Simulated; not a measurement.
# CH6GeO2: harmonic frequencies at the relaxed geometry in Python

At which frequencies does CH6GeO2 vibrate? Aim: harmonic frequencies at the relaxed geometry, for CH6GeO2, run from a script. SMILES: C[O][GeH2][OH].

Computed with the Python package of the program. Level of theory: B3LYP/def2-SVP.

## 1. The structure

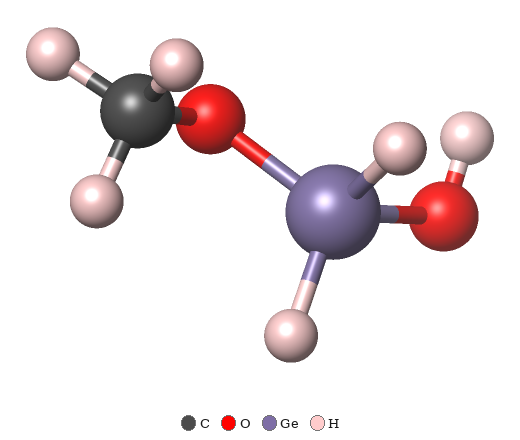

The starting structure, viewed from a chosen angle; carbon dark grey, oxygen red, germanium purple, hydrogen pink.

No structure file is read: the coordinates are typed or built in the script.

## 2. The script

Contents of freq_ch6geo2.py:

```python
# -*- coding: utf-8 -*-
"""Vibrations and zero-point energy of CH6GeO2."""

import itertools
import warnings

import dft as az
from ase import Atoms
from ase.data import atomic_numbers, covalent_radii
from ase.thermochemistry import IdealGasThermo
import numpy as np


def main():
    warnings.simplefilter("ignore", az.DeckWarning)

    geometry_ang = [
        ("C", (-0.6131, 1.4079, 0.0392)),
        ("O", (0.0677, 0.5692, -0.7841)),
        ("Ge", (0.1711, -0.9923, 0.082)),
        ("O", (1.217, -2.1413, -0.8959)),
        ("H", (-1.6893, 1.0643, 0.1896)),
        ("H", (-0.7534, 2.44, -0.5017)),
        ("H", (-0.1107, 1.6458, 0.9943)),
        ("H", (0.9635, -0.7577, 1.4443)),
        ("H", (-1.208, -1.5542, 0.3943)),
        ("H", (2.0384, -1.7328, -0.9591)),
    ]
    mol = az.Crystal.molecule()
    for symbol, xyz in geometry_ang:
        mol = mol.atom(symbol, xyz)

    model = (
        mol.calculation()
        .basis(gaussian="def2-SVP")
        .functional("b3lyp")
    )
    symbols = [site.symbol for site in mol.cartesian_sites]
    start = np.array([site.position_ang for site in mol.cartesian_sites], dtype=float)
    rep = model.relax(force_tolerance=0.003).run().report
    end = np.array(rep["positions_ang"])

    # pairs closer than 1.2 times the sum of covalent radii, before or after
    radius = [covalent_radii[atomic_numbers[s]] for s in symbols]
    span = lambda where, i, j: np.linalg.norm(where[i] - where[j])
    bonded = [(i, j) for i, j in itertools.combinations(range(len(symbols)), 2) if min(span(start, i, j), span(end, i, j)) < 1.2 * (radius[i] + radius[j])]
    print("pair        before    after (A)")
    for i, j in bonded:
        print(f"{symbols[i]}{i}-{symbols[j]}{j}".ljust(10), f"{span(start, i, j):8.4f} {span(end, i, j):8.4f}")

    # same settings at the minimum
    minimum = az.Crystal.molecule()
    for symbol, place in zip(symbols, end):
        minimum = minimum.atom(symbol, place.tolist())
    vibrating = (
        minimum.calculation()
        .basis(gaussian="def2-SVP")
        .functional("b3lyp")
        .phonons(temperatures=(200, 600, 100))
    )
    vib = vibrating.run().report["vibrations"]
    sums = vib["harmonic_sums"]
    modes = [m["omega_inv_cm"] for m in sums["modes_at_gamma"] if m["rigid_motion"] == "no"]
    print("frequencies (1/cm):", " ".join(f"{w:.0f}" for w in modes))
    print("imaginary modes:", sum(w < 0 for w in modes), " zero-point energy:", round(sums["zero_point_energy_ev"], 4), "eV")
    # rigid rotor and ideal gas, symmetry number taken as one
    gas = IdealGasThermo(vib_energies=[w / 8065.544 for w in modes if w > 0], geometry="linear" if len(modes) == 3 * len(symbols) - 5 else "nonlinear",
                         atoms=Atoms(symbols, positions=end), symmetrynumber=1, spin=0.0)
    print(f"H(298 K) - E = {gas.get_enthalpy(298.15, verbose=False):.4f} eV")
    print(f"S(298 K, 1 bar) = {96485.33 * gas.get_entropy(298.15, 1e5, verbose=False):.1f} J/(mol K) with symmetry number 1")


if __name__ == "__main__":
    main()
```

## 3. The calls as engine input

The package turns the script's settings into the engine's input (first run):

```yaml
crystal:
  periodic: [false, false, false]
  atoms:
    - { symbol: C, position_ang: [-0.6131, 1.4079, 0.0392] }
    - { symbol: O, position_ang: [0.0677, 0.5692, -0.7841] }
    - { symbol: Ge, position_ang: [0.1711, -0.9923, 0.082] }
    - { symbol: O, position_ang: [1.217, -2.1413, -0.8959] }
    - { symbol: H, position_ang: [-1.6893, 1.0643, 0.1896] }
    - { symbol: H, position_ang: [-0.7534, 2.44, -0.5017] }
    - { symbol: H, position_ang: [-0.1107, 1.6458, 0.9943] }
    - { symbol: H, position_ang: [0.9635, -0.7577, 1.4443] }
    - { symbol: H, position_ang: [-1.208, -1.5542, 0.3943] }
    - { symbol: H, position_ang: [2.0384, -1.7328, -0.9591] }
basis:
  gaussian:
    orbitals: def2-SVP
hamiltonian:
  xc: b3lyp
relax:
  f_tol: 0.003
```

## 4. Launch

Run with:

```sh
> python freq_ch6geo2.py
```

Output:

```text
pair        before    after (A)
C0-O1        1.3582   1.4076
C0-H4        1.1397   1.1078
C0-H5        1.1737   1.1028
C0-H6        1.1051   1.1089
O1-Ge2       1.7886   1.7870
Ge2-O3       1.8359   1.7748
Ge2-H7       1.5934   1.5496
Ge2-H8       1.5216   1.5374
O3-H9        0.9195   0.9668
frequencies (1/cm): 39 114 146 208 297 574 623 652 722 812 868 918 1126 1174 1198 1467 1478 1479 2095 2158 2965 3025 3083 3839
imaginary modes: 0  zero-point energy: 1.9256 eV
H(298 K) - E = 2.1374 eV
S(298 K, 1 bar) = 347.1 J/(mol K) with symmetry number 1
```

Run time: 4.9 min. Hardware: 1 thread of Arm Neoverse V1, shared host; peak memory 0.36 GiB.

## 5. What changed from run to run

The engine's inputs for the other runs:

Run 2, against run 1:

```diff
@@ -4,10 +4,10 @@
-    - { symbol: C, position_ang: [-0.6131, 1.4079, 0.0392] }
-    - { symbol: O, position_ang: [0.0677, 0.5692, -0.7841] }
-    - { symbol: Ge, position_ang: [0.1711, -0.9923, 0.082] }
-    - { symbol: O, position_ang: [1.217, -2.1413, -0.8959] }
-    - { symbol: H, position_ang: [-1.6893, 1.0643, 0.1896] }
-    - { symbol: H, position_ang: [-0.7534, 2.44, -0.5017] }
-    - { symbol: H, position_ang: [-0.1107, 1.6458, 0.9943] }
-    - { symbol: H, position_ang: [0.9635, -0.7577, 1.4443] }
-    - { symbol: H, position_ang: [-1.208, -1.5542, 0.3943] }
-    - { symbol: H, position_ang: [2.0384, -1.7328, -0.9591] }
+    - { symbol: C, position_ang: [-0.6359271878662357, 1.5260633911153276, 0.008775711759747633] }
+    - { symbol: O, position_ang: [-0.1825676986433376, 0.36945034738998006, -0.6531753682012306] }
+    - { symbol: Ge, position_ang: [0.16871507357419482, -1.1552891764116888, 0.21004575477080892] }
+    - { symbol: O, position_ang: [1.2819525624069696, -2.0532434274582747, -0.8408406969583119] }
+    - { symbol: H, position_ang: [-1.7039272908998002, 1.4580358528286403, 0.2951675094223886] }
+    - { symbol: H, position_ang: [-0.5296819245778973, 2.3858235868565685, -0.6737113890224642] }
+    - { symbol: H, position_ang: [-0.05552863107655093, 1.7528529730267788, 0.9260220010315857] }
+    - { symbol: H, position_ang: [0.8066468414947091, -0.7756834918449603, 1.570322253616767] }
+    - { symbol: H, position_ang: [-1.0709491354521876, -2.0562814473245608, 0.33240318406043057] }
+    - { symbol: H, position_ang: [2.004467391040136, -1.5028286081778115, -1.1721089604797228] }
@@ -19,2 +19,5 @@
-relax:
-  f_tol: 0.003
+phonons:
+  temperatures:
+    t_min: 200.0
+    t_max: 600.0
+    t_step: 100.0
```

## 6. What each run gave

From the records of these 2 runs:

```tsv
run	kind of run	energy from run 2 (eV)	SCF cycles in all	CPU time (s)
1	relaxation	0.0000	128	88
2	phonons	0.0000	363	200
```

## 7. How the relaxation of run 1 went

Relaxation path:

```csv
step,energy from step 1 (eV),largest force component (eV/Å)
1,0.0000,3.6138
2,-0.3965,1.1394
3,-0.4677,0.4537
4,-0.4887,0.1130
5,-0.4850,0.2376
6,-0.4933,0.0186
7,-0.4945,0.0166
8,-0.4924,0.2508
9,-0.4956,0.0373
10,-0.4962,0.0866
11,-0.4967,0.0544
12,-0.4971,0.0248
13,-0.4974,0.0183
14,-0.4976,0.0410
15,-0.4977,0.0200
16,-0.4977,0.0052
17,-0.4977,0.0033
18,-0.4977,0.0020
```

Step 1 is the start. Steps 5, 8 were tried and not accepted.

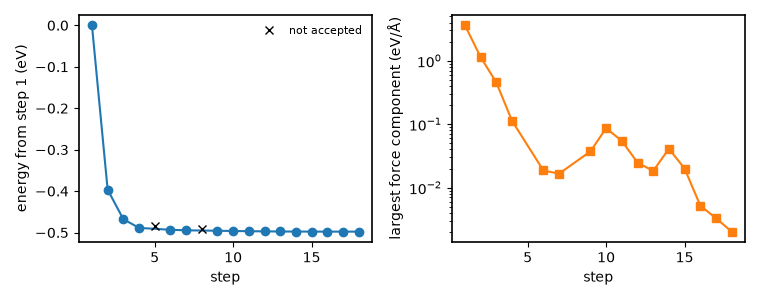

Energy and largest force along the relaxation.

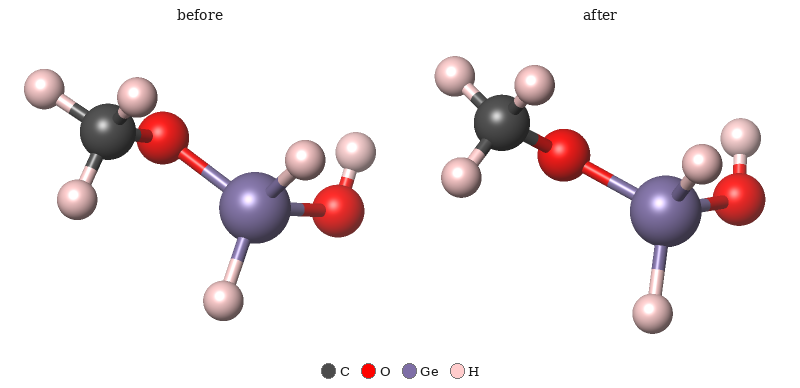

The structure before (left) and after (right) the relaxation, drawn at the same scale.

Before: Bond lengths: C1–O2 1.358 Å, O2–Ge3 1.789 Å, Ge3–O4 1.836 Å, C1–H5 1.140 Å, C1–H6 1.174 Å, C1–H7 1.105 Å, Ge3–H8 1.593 Å, Ge3–H9 1.522 Å, O4–H10 0.920 Å. Angles: C1–O2–Ge3 105.9°, O2–C1–H5 111.5°, O2–C1–H6 108.9°, O2–C1–H7 115.4°, H5–C1–H6 102.3°, H5–C1–H7 112.3°, H6–C1–H7 105.3°, O2–Ge3–O4 108.7°, O2–Ge3–H8 108.3°, O2–Ge3–H9 111.7°, O4–Ge3–H8 105.3°, O4–Ge3–H9 113.2°, H8–Ge3–H9 109.2°, Ge3–O4–H10 105.5°.

After: Bond lengths: C1–O2 1.408 Å, O2–Ge3 1.787 Å, Ge3–O4 1.775 Å, C1–H5 1.108 Å, C1–H6 1.103 Å, C1–H7 1.109 Å, Ge3–H8 1.550 Å, Ge3–H9 1.537 Å, O4–H10 0.967 Å. Angles: C1–O2–Ge3 122.5°, O2–C1–H5 112.4°, O2–C1–H6 108.6°, O2–C1–H7 112.9°, H5–C1–H6 107.5°, H5–C1–H7 107.7°, H6–C1–H7 107.6°, O2–Ge3–O4 105.6°, O2–Ge3–H8 107.2°, O2–Ge3–H9 112.3°, O4–Ge3–H8 112.7°, O4–Ge3–H9 104.9°, H8–Ge3–H9 113.9°, Ge3–O4–H10 112.6°.

## 8. Vibrations

Frequencies (cm⁻¹; negative: imaginary): 39, 114, 146, 208, 297, 574, 623, 652, 722, 812, 868, 918, 1126, 1174, 1198, 1467, 1478, 1479, 2095, 2158, 2965, 3025, 3083, 3839.

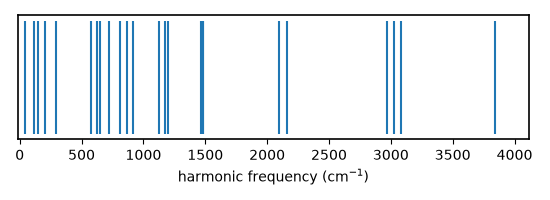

The harmonic frequencies as lines of equal height (no intensities).

## 9. What came out

| quantity | value |
| --- | --- |
| runs compared | 2 |
| moves of the relaxation of run 1 | 15 |
| energy gained in run 1 | 0.498 eV |
| last largest force component of run 1 | 0.0020 eV/Å |
| highest frequency | 3839 cm⁻¹ |
| imaginary modes | 0 |
| zero-point energy | 1.926 eV |

Run 1: The relaxation took 15 moves; the largest shift is 0.524 Å, of atom 9 (H). All frequencies are real, so the geometry is a minimum. The values are harmonic; measured fundamentals also hold anharmonic shifts, mostly downward for stretches. What to keep in mind:
- The frequencies are harmonic and unscaled, in a modest basis.
- b3lyp holds the VWN-RPA fit, as in Gaussian; the form of ORCA and Turbomole is b3lyp5.
- The entropy takes a symmetry number of 1; a symmetric molecule's is lower by R ln(sigma).
